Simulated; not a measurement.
## Single-point calculation of P₂O₃

The run: single-point calculation of P₂O₃ (10 atoms in the cell). Method and program: DFT PBE, scalar-relativistic, plane waves, PAW, spin-polarised.

The structure was made by swapping elements on the sites of another compound; it need not be a known phase. It belongs to a series of runs on one base structure; here: Th3Ga2 type (P4/mbm, No. 127). Figures and captions count atoms from 1; the log counts them from 0 in places.

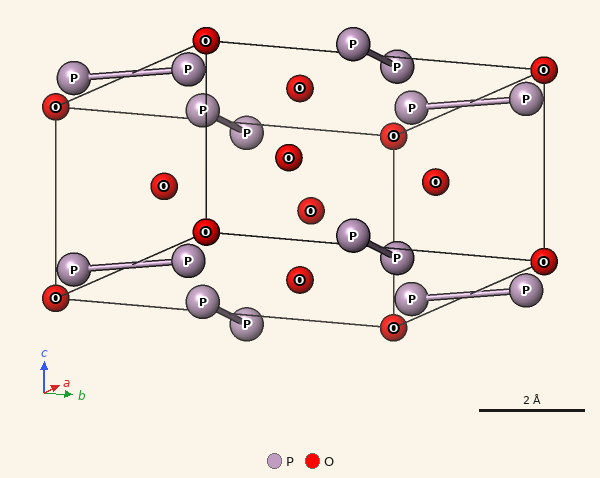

The input geometry (ball-and-stick view of the cell of the calculation, seen at an oblique angle).

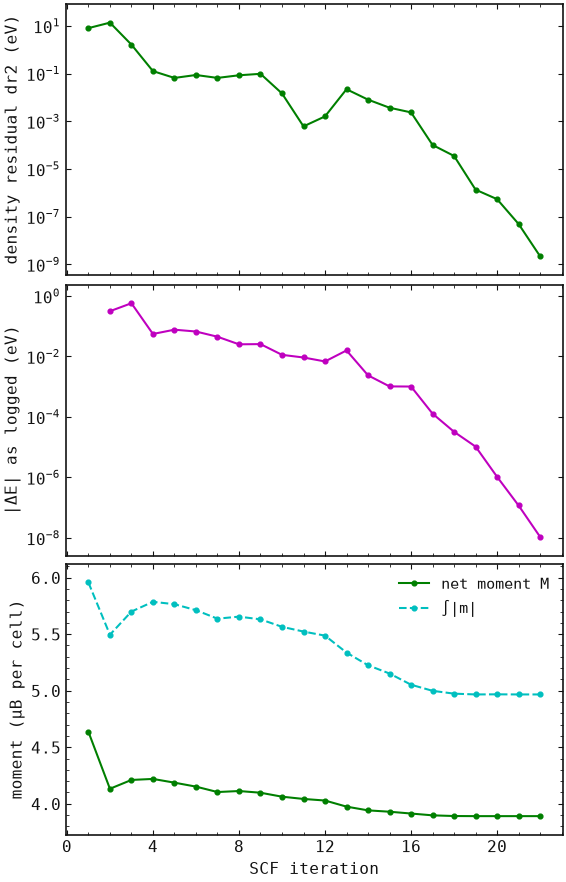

Convergence of the self-consistent field: density residual dr2, size of the energy change and magnetic moment against the SCF iteration. The residual falls unevenly and jumps up by a factor of two or more 2 times on the way down. The net moment goes from 4.6 to 3.9 μB per cell.

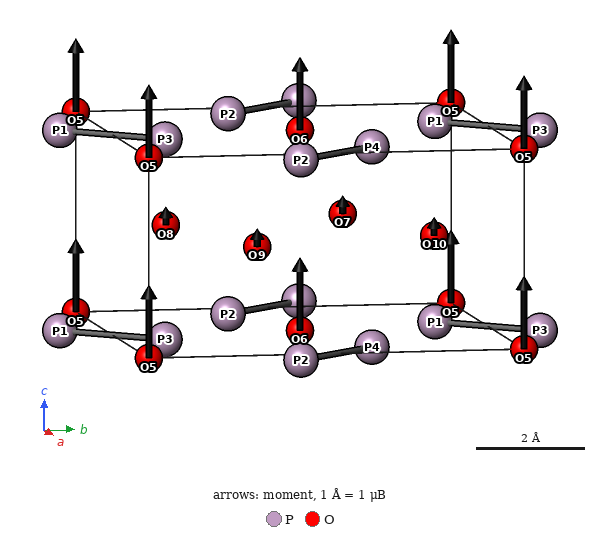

Magnetic moments of the sites as black arrows (ball-and-stick view of the cell of the calculation, seen slightly off an axis; atoms are numbered from 1 in the order of the input); small moments hardly show. The run is collinear, so the axis drawn is arbitrary. Site moments: O5, O6 (1.38 μB); O7, O8, O9, O10 (0.35 μB). They are counted near the atoms and needn't add up to the moment of the cell.

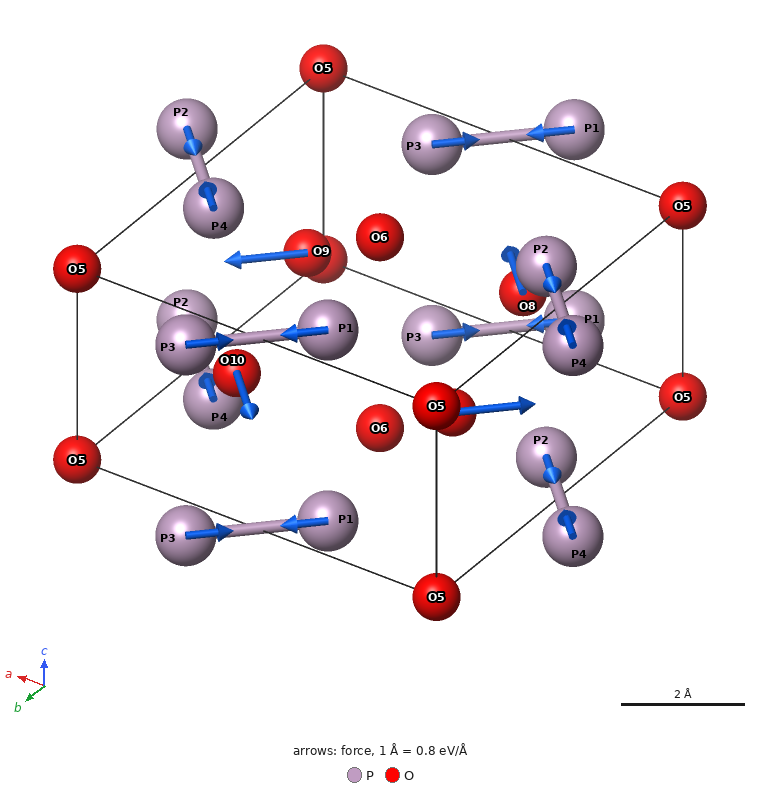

Forces on the atoms as blue arrows (ball-and-stick view of the cell of the calculation, seen at an oblique angle; atoms are numbered from 1 in the order of the input). The largest act on O7, O8, O9, O10 (1.11 eV/Å); all 4 P atoms (0.64 eV/Å). The geometry is not a stationary point of this energy.

These pictures come from the run below.

## The input
```yaml
crystal:
  lattice:
    - [7.0987511623, 0.0, 0.0]
    - [0.0, 7.0987511623, 0.0]
    - [0.0, 0.0, 3.7481406137]
  atoms:
    - { symbol: P, position: [0.3827, 0.8827, 0.0] }
    - { symbol: P, position: [0.1173, 0.3827, 0.0] }
    - { symbol: P, position: [0.6173, 0.1173, 0.0] }
    - { symbol: P, position: [0.8827, 0.6173, 0.0] }
    - { symbol: O, position: [0.0, 0.0, 0.0], spin: 1.0 }
    - { symbol: O, position: [0.5, 0.5, 0.0], spin: 1.0 }
    - { symbol: O, position: [0.1768, 0.6768, 0.5], spin: 1.0 }
    - { symbol: O, position: [0.3232, 0.1768, 0.5], spin: 1.0 }
    - { symbol: O, position: [0.8232, 0.3232, 0.5], spin: 1.0 }
    - { symbol: O, position: [0.6768, 0.8232, 0.5], spin: 1.0 }
basis:
  ecutwfc: 420
kpoints:
  mp_grid: { grid: [4, 4, 6] }
hamiltonian:
  xc: pbe
scf:
  occupations: { method: gaussian, width: 0.1 }
  lower_state_search: "off"
output:
  forces: true
  stress: true
  eigenvalues: true
  populations: true
magnetization:
  spin_polarized: true
```

Launched with:
```bash
dft run input.yaml --threads 1 --pin off --max-ram 2560MiB --backend cpu --events-out ev --progress --plain --runs-dir out
```

## The program's output
```
Engine: dft, x86_64-unknown-linux-gnu
Pseudopotentials: kind: paw
Pseudopotential: P, paw, valence charge 5, recommended cutoff 420 eV (normal), P.paw
Pseudopotential: O, paw, valence charge 6, recommended cutoff 420 eV (normal), O.paw
Functional definition: PBE
  parameter kappa = 0.804
  parameter beta = 0.06672455060314922
  exchange = pbe_x(kappa = kappa, mu = beta*pi^2/3)
  correlation = pbe_c(beta = beta)
Crystal: 10 atoms, lattice volume = 188.877 Å³
Basis set: ecut = 420 eV, 3713 PW (Γ), exchange–correlation on 96×96×54 points (8 copies of the dense FFT grid, shifted against one another)
Bands: 41, of which v1, the nominal top of the filled ones, is band 28 counted from 1 (27 counted from 0)
Symmetry: 16 space group operations
Space group: P4/mbm (ITA 127), of the structure as read, at distance tolerance 5.7e-5 Å
Magnetic group: BNS 127.387 (UNI 1047), of the structure as read, at distance tolerance 5.7e-5 Å
k-points: 24 of 96
Non-local potential: P, projectors of the file, l = 0: 2, l = 1: 2, l = 2: 2
Non-local potential: O, projectors of the file, l = 0: 2, l = 1: 2, l = 2: 1
PAW form: soft (Blöchl's): semilocal exchange-correlation on the pseudo side does not see the compensation charge
PAW one-centre angular grid: P, 110 points (default); XC on 64 Gauss nodes
PAW one-centre angular grid: O, 110 points (default); XC on 64 Gauss nodes
Starting moments: Σ|m| = 6 μB on 6 of 10 sites
Initial wavefunctions: pseudopotential atomic-orbital guess
Functional: x = pbe(κ = 0.804, μ = 0.2195149727645171), c = pbe(β = 0.06672455060314922)
SCF iter   1: F=—  HF=-6397.647276 eV  |F-HF|=—  |Δ(HF+E_count)|=         —  Δρ=5.34e-2 (↑2.20e-2 ↓5.34e-2)  dr2=8.13e0  dr2_m=1.53e0  M=4.637 μB ∫|m|=5.957 μB  β_m=0.30  ethr=3.10e-3  ⟨swp⟩=8.5  Hψ=9422  notcnv=0
preconditioner: auto → Kerker (q_TF=auto, 2.228 Å⁻¹)  [metal: Δε(μ)=0.028 eV  Ē_g=8.254 eV  σ=0.100 eV  W_gap=0.16  n_scr=38 (ndim 8)  ℏωp=20.2 eV  f_vac=0.020  D(μ)=7.85/eV (n_scr^D=70)]
spin=Collinear: Kerker preconditioning applied to the charge; magnetization (m = ρ↑ − ρ↓) channel mixes plain (no charge-response kernel on spin).
SCF iter   2: F=—  HF=-6397.961443 eV  |F-HF|=—  |Δ(HF+E_count)|=   3.14e-1  Δρ=4.97e-2 (↑2.95e-2 ↓4.97e-2)  dr2=1.38e1  dr2_m=4.46e-1  M=4.133 μB ∫|m|=5.495 μB  β_m=0.30  ethr=3.10e-3  ⟨swp⟩=2.1  Hψ=4115  notcnv=0  defer=85
SCF iter   3: F=—  HF=-6397.385422 eV  |F-HF|=—  |Δ(HF+E_count)|=   5.76e-1  Δρ=3.04e-2 (↑1.64e-2 ↓3.04e-2)  dr2=1.65e0  dr2_m=7.15e-1  M=4.211 μB ∫|m|=5.700 μB  β_m=0.30  ethr=3.10e-3  ⟨swp⟩=2.4  Hψ=3073  notcnv=0  defer=82
SCF iter   4: F=—  HF=-6397.330029 eV  |F-HF|=—  |Δ(HF+E_count)|=   5.54e-2  Δρ=1.48e-2 (↑1.27e-2 ↓1.48e-2)  dr2=1.28e-1  dr2_m=2.97e-1  M=4.220 μB ∫|m|=5.786 μB  β_m=0.30  ethr=2.95e-3  ⟨swp⟩=2.0  Hψ=2710  notcnv=0  defer=111
SCF iter   5: F=—  HF=-6397.406817 eV  |F-HF|=—  |Δ(HF+E_count)|=   7.68e-2  Δρ=1.39e-2 (↑9.56e-3 ↓1.39e-2)  dr2=6.62e-2  dr2_m=2.34e-1  M=4.187 μB ∫|m|=5.765 μB  β_m=0.30  ethr=2.28e-4  ⟨swp⟩=2.2  Hψ=3495  notcnv=0  defer=116
SCF iter   6: F=—  HF=-6397.473666 eV  |F-HF|=—  |Δ(HF+E_count)|=   6.68e-2  Δρ=1.29e-2 (↑7.66e-3 ↓1.29e-2)  dr2=8.79e-2  dr2_m=1.78e-1  M=4.152 μB ∫|m|=5.712 μB  β_m=0.30  ethr=1.18e-4  ⟨swp⟩=2.0  Hψ=2620  notcnv=0  defer=116
SCF iter   7: F=—  HF=-6397.518527 eV  |F-HF|=—  |Δ(HF+E_count)|=   4.49e-2  Δρ=8.58e-3 (↑8.58e-3 ↓4.86e-3)  dr2=6.63e-2  dr2_m=7.19e-2  M=4.104 μB ∫|m|=5.637 μB  β_m=0.30  ethr=1.18e-4  ⟨swp⟩=2.0  Hψ=2937  notcnv=0  defer=116
SCF iter   8: F=—  HF=-6397.543760 eV  |F-HF|=—  |Δ(HF+E_count)|=   2.52e-2  Δρ=1.01e-2 (↑5.35e-3 ↓1.01e-2)  dr2=8.55e-2  dr2_m=1.02e-1  M=4.113 μB ∫|m|=5.655 μB  β_m=0.30  ethr=1.18e-4  ⟨swp⟩=1.7  Hψ=2238  notcnv=0  defer=116
SCF iter   9: F=—  HF=-6397.569365 eV  |F-HF|=—  |Δ(HF+E_count)|=   2.56e-2  Δρ=9.15e-3 (↑4.01e-3 ↓9.15e-3)  dr2=9.84e-2  dr2_m=7.33e-2  M=4.098 μB ∫|m|=5.631 μB  β_m=0.30  ethr=1.18e-4  ⟨swp⟩=1.0  Hψ=1967  notcnv=0  defer=110
SCF iter  10: F=—  HF=-6397.580671 eV  |F-HF|=—  |Δ(HF+E_count)|=   1.13e-2  Δρ=5.80e-3 (↑3.64e-3 ↓5.80e-3)  dr2=1.48e-2  dr2_m=3.83e-2  M=4.063 μB ∫|m|=5.565 μB  β_m=0.30  ethr=1.18e-4  ⟨swp⟩=1.0  Hψ=1875  notcnv=0  defer=110
SCF iter  11: F=—  HF=-6397.589902 eV  |F-HF|=—  |Δ(HF+E_count)|=   9.23e-3  Δρ=3.87e-3 (↑3.45e-3 ↓3.87e-3)  dr2=6.15e-4  dr2_m=2.31e-2  M=4.043 μB ∫|m|=5.523 μB  β_m=0.30  ethr=2.65e-5  ⟨swp⟩=1.7  Hψ=2634  notcnv=0  defer=110
Mixer restart at iter 11: flushing history
spin-set hold released at iteration 11 (site moments contracting): the magnetisation degrees of freedom join the quasi-Newton model from the next iteration; the mixer history was flushed
SCF iter  12: F=—  HF=-6397.596728 eV  |F-HF|=—  |Δ(HF+E_count)|=   6.83e-3  Δρ=3.57e-3 (↑2.85e-3 ↓3.57e-3)  dr2=1.61e-3  dr2_m=1.77e-2  M=4.029 μB ∫|m|=5.487 μB  β_m=0.43  ethr=1.10e-6  ⟨swp⟩=2.2  Hψ=3257  notcnv=0  defer=110
SCF iter  13: F=—  HF=-6397.612485 eV  |F-HF|=—  |Δ(HF+E_count)|=   1.58e-2  Δρ=2.47e-3 (↑2.47e-3 ↓1.66e-3)  dr2=2.22e-2  dr2_m=2.79e-3  M=3.975 μB ∫|m|=5.337 μB  β_m=0.51  ethr=1.10e-6  ⟨swp⟩=2.5  Hψ=3594  notcnv=0  defer=110
SCF iter  14: F=—  HF=-6397.614854 eV  |F-HF|=—  |Δ(HF+E_count)|=   2.37e-3  Δρ=1.71e-3 (↑9.46e-4 ↓1.71e-3)  dr2=8.13e-3  dr2_m=2.27e-3  M=3.942 μB ∫|m|=5.225 μB  β_m=0.64  ethr=1.10e-6  ⟨swp⟩=2.5  Hψ=3581  notcnv=0  defer=110
SCF iter  15: F=—  HF=-6397.615869 eV  |F-HF|=—  |Δ(HF+E_count)|=   1.02e-3  Δρ=1.26e-3 (↑4.19e-4 ↓1.26e-3)  dr2=3.72e-3  dr2_m=1.00e-3  M=3.930 μB ∫|m|=5.152 μB  β_m=0.82  ethr=1.10e-6  ⟨swp⟩=2.0  Hψ=3169  notcnv=0  defer=110
SCF iter  16: F=—  HF=-6397.616880 eV  |F-HF|=—  |Δ(HF+E_count)|=   1.01e-3  Δρ=6.07e-4 (↑6.07e-4 ↓5.06e-4)  dr2=2.37e-3  dr2_m=1.06e-4  M=3.914 μB ∫|m|=5.053 μB  β_m=0.60  ethr=1.10e-6  ⟨swp⟩=2.4  Hψ=3147  notcnv=0  defer=110
SCF iter  17: F=—  HF=-6397.616752 eV  |F-HF|=—  |Δ(HF+E_count)|=   1.28e-4  Δρ=1.44e-4 (↑1.32e-4 ↓1.44e-4)  dr2=1.02e-4  dr2_m=2.06e-5  M=3.898 μB ∫|m|=4.999 μB  β_m=0.80  ethr=1.10e-6  ⟨swp⟩=2.1  Hψ=2941  notcnv=0  defer=110
SCF iter  18: F=—  HF=-6397.616784 eV  |F-HF|=—  |Δ(HF+E_count)|=   3.21e-5  Δρ=7.65e-5 (↑3.77e-5 ↓7.65e-5)  dr2=3.53e-5  dr2_m=2.45e-6  M=3.892 μB ∫|m|=4.974 μB  β_m=0.90  ethr=1.83e-7  ⟨swp⟩=2.2  Hψ=2996  notcnv=0  defer=110
SCF iter  19: F=—  HF=-6397.616795 eV  |F-HF|=—  |Δ(HF+E_count)|=   1.04e-5  Δρ=1.39e-5 (↑1.05e-5 ↓1.39e-5)  dr2=1.36e-6  dr2_m=1.06e-7  M=3.891 μB ∫|m|=4.967 μB  β_m=0.95  ethr=6.30e-8  ⟨swp⟩=1.8  Hψ=2541  notcnv=0  defer=110
SCF iter  20: F=—  HF=-6397.616796 eV  |F-HF|=—  |Δ(HF+E_count)|=   1.04e-6  Δρ=1.33e-5 (↑5.22e-6 ↓1.33e-5)  dr2=5.43e-7  dr2_m=7.37e-8  M=3.891 μB ∫|m|=4.968 μB  β_m=0.97  ethr=2.43e-9  ⟨swp⟩=2.3  Hψ=3160  notcnv=0  defer=110
iter 21 met the thresholds in force, and the SCF goes on: an eigenvalue changes by 0.65 meV, over its tolerance of 0.50 meV (output.eigenvalues, Limitations)
SCF iter  21: F=-6397.616796 eV  HF=-6397.616796 eV  |F-HF|=2.80e-8  |Δ(HF+E_count)|=   1.17e-7  Δρ=3.76e-6 (↑1.16e-6 ↓3.76e-6)  dr2=4.94e-8  dr2_m=6.03e-9  M=3.891 μB ∫|m|=4.967 μB  β_m=0.99  ethr=1.79e-10  ⟨swp⟩=10.9  Hψ=10507  notcnv=0
SCF iter  22: F=-6397.616796 eV  HF=-6397.616796 eV  |F-HF|=1.35e-9  |Δ(HF+E_count)|=   1.07e-8  Δρ=6.64e-7 (↑2.40e-7 ↓6.64e-7)  dr2=2.18e-9  dr2_m=1.37e-10  M=3.891 μB ∫|m|=4.967 μB  ethr=8.82e-11  ⟨swp⟩=2.0  Hψ=5515  notcnv=0
SCF 1 converged in 22 iterations: F = -6397.616796 eV  dr2 = 2.18e-9
  greatest PAW one-centre occupation: 0.891 electrons in one spin orbital (limit 2), on the O atom at site 5 (counted from 0), in its partial waves of l = 0
SCF converged after 22 iterations
an eigenvalue changed by more than its tolerance at an iteration that met the thresholds in force, so the SCF went on 1 time: the last check found none over its tolerance
Magnetization: 3.8912 μB (29.9456 up, 26.0544 down)
Absolute magnetization: 4.9695 μB (∫|ρ↑−ρ↓|, with the PAW one-centre terms)
Spin contamination: 0.2021 ħ² per cell (⟨S²⟩ above its minimum at these occupations)
Per-site moments (μB) at R_I (Å): [(-0.02776180120623497, 0.9715136597911417), (-0.02776180120623482, 0.9715136597911417), (-0.027761801206235216, 0.9715136597911417), (-0.02776180120623478, 0.9715136597911417), (1.3788196925438427, 1.1720937356862213), (1.378819692543843, 1.1720937356862213), (0.3523263640505156, 1.150932717143822), (0.3523263640505155, 1.150932717143822), (0.3523263640505156, 1.150932717143822), (0.35232636405051565, 1.150932717143822)]
Free energy (F): -6397.616796 eV
Harris-Foulkes:  -6397.616796 eV  (|F-HF|=1.35e-9)
Internal energy: -6397.584254 eV  (E = F + TS)
E sigma→0 (E₀):  -6397.600525 eV
Entropy (-TS):   -0.032542 eV (-3.254 meV/atom)
Fermi energy:    1.353481 eV
--- Per-component energies (eV) ---
  E_band       = -249.017061
  E_kinetic    = 1233.812184
  E_local      = -2596.300366  (includes V_loc(G=0)·N_el)
  E_nonlocal   = 424.485975
  E_hartree    = 838.349565
  E_xc         = -650.467699
  E_vxc        = -756.783832  (∫ρ·V_xc dr)
  E_paw        = -3213.703429  (= ΣΔE_a)
  E_vpaw       = -230.942981  (= ΣTr[D̂ρ^β])
  E_aug_tail   = 0.013335  (compensation charges beyond the density's cutoff)
  E_ewald      = -2433.773819
  E_smearing   = -0.032542  (= −TS)
  E_closure    = -0.000000  (closes the sum)
  Σ components = -6397.616796   (vs F -6397.616796, Δ=0.00e0)
--- Forces (eV/Å), atoms counted from 1 ---
  atom   1  P      0.45199853     0.45199853     0.00000000
  atom   2  P     -0.45199853     0.45199853     0.00000000
  atom   3  P     -0.45199853    -0.45199853     0.00000000
  atom   4  P      0.45199853    -0.45199853     0.00000000
  atom   5  O      0.00000000     0.00000000     0.00000000
  atom   6  O      0.00000000    -0.00000000     0.00000000
  atom   7  O     -0.78475535    -0.78475535     0.00000000
  atom   8  O      0.78475535    -0.78475535     0.00000000
  atom   9  O      0.78475535     0.78475535     0.00000000
  atom  10  O     -0.78475535     0.78475535     0.00000000
  max |Σ_I F_I| component: 4.44e-16 eV/Å
--- Stress (GPa, compression-positive) ---
      -20.547087       0.000000       0.000000
        0.000000     -20.547087       0.000000
        0.000000       0.000000     -19.399252
  P = ⅓ Tr σ = -20.1645 GPa (-201.645 kbar)
--- Band table (eV; the first three rows and the last of 48) ---
  k-point 0 ↑: bands = ["-16.0261", "-15.9625", "-14.7977", "-14.6336", "-14.6229", "-14.6229", "-9.3745", "-9.0301", "-6.5927", "-6.5927", "-1.7009", "-1.7009", "-1.6761", "-1.6131", "-1.4694", "-0.9461", "-0.6879", "-0.6211", "-0.6211", "-0.6086", "-0.0993", "-0.0723", "-0.0723", "0.0412", "0.0412", "0.2938", "0.5821", "0.5821", "0.6198", "1.5180", "1.8670", "2.2417", "2.2417", "3.1236", "3.1335", "3.3594", "3.6028", "3.6028", "5.8594", "5.8594", "8.9260"]
  k-point 1 ↑: bands = ["-16.0063", "-15.9542", "-14.7670", "-14.6092", "-14.6020", "-14.6020", "-9.2993", "-9.0982", "-6.5170", "-6.5170", "-1.8477", "-1.8477", "-1.7260", "-1.6366", "-1.5785", "-1.5667", "-0.6257", "-0.6257", "-0.5132", "-0.3813", "-0.3053", "-0.2553", "-0.2553", "0.2146", "0.2146", "0.3519", "0.4320", "0.4320", "0.5610", "1.1066", "2.2028", "2.2028", "2.5207", "2.7141", "3.1163", "3.1579", "3.5803", "3.5803", "5.8877", "5.8877", "9.8433"]
  k-point 2 ↑: bands = ["-15.9669", "-15.9376", "-14.7021", "-14.5595", "-14.5593", "-14.5593", "-9.2417", "-9.1379", "-6.3597", "-6.3597", "-2.2420", "-2.0596", "-2.0596", "-1.8831", "-1.7893", "-1.4006", "-1.3656", "-0.6125", "-0.6125", "-0.5237", "-0.5237", "-0.1131", "-0.0408", "-0.0408", "0.0448", "0.3194", "0.3879", "0.3879", "0.4739", "1.2985", "1.8402", "2.4585", "2.4585", "2.6993", "3.0644", "3.0942", "3.3944", "3.3944", "5.9684", "5.9684", "10.8342"]
  k-point 23 ↓: bands = ["-14.0371", "-14.0371", "-13.9694", "-13.9694", "-13.5545", "-13.5545", "-9.2893", "-9.2893", "-6.1620", "-6.1620", "-1.7694", "-1.7694", "-1.5539", "-1.5539", "-1.2289", "-1.2289", "-0.6907", "-0.6907", "-0.1475", "-0.1475", "0.7486", "0.7486", "0.9542", "0.9542", "1.0085", "1.0085", "1.9619", "1.9619", "2.1406", "2.1406", "2.3835", "2.3835", "2.5394", "2.5394", "3.2675", "3.2675", "3.8539", "3.8539", "6.0038", "6.0038", "11.0261"]
--- Löwdin populations: 10 sites ---
  site symbol       q [e]    m [muB]
     0      P      4.3200    -0.1083
     1      P      4.3200    -0.1083
     2      P      4.3200    -0.1083
     3      P      4.3200    -0.1083
     4      O      6.2249     1.4326
     5      O      6.2249     1.4326
     6      O      6.4805     0.3684
     7      O      6.4805     0.3684
     8      O      6.4805     0.3684
     9      O      6.4805     0.3684
  spilling = 0.006214 (of n_electrons = 56.000000)
```

## Summary

| quantity | value |
| --- | --- |
| outcome | converged |
| space group (tolerance 0.01 Å) | P4/mbm (127) |
| electrons treated | 56 |
| free energy | −6397.6168 eV |
| Fermi energy | 1.353 eV |
| gap on the k-point mesh | none (metallic) |
| net moment of the cell | 3.89 μB |
| integrated absolute moment | 4.97 μB |
| pressure | −20.16 GPa |
| largest force (length of the vector) | 1.110 eV/Å |
| hardware | 1 thread of Intel Xeon @ 2.60GHz (Ice Lake), 24 GiB of memory available, shared host |
| wall time | 36 s |
| peak memory | 0.64 GiB |

The cell is under a tension of 20 GPa at this level, so it is not at its equilibrium volume.
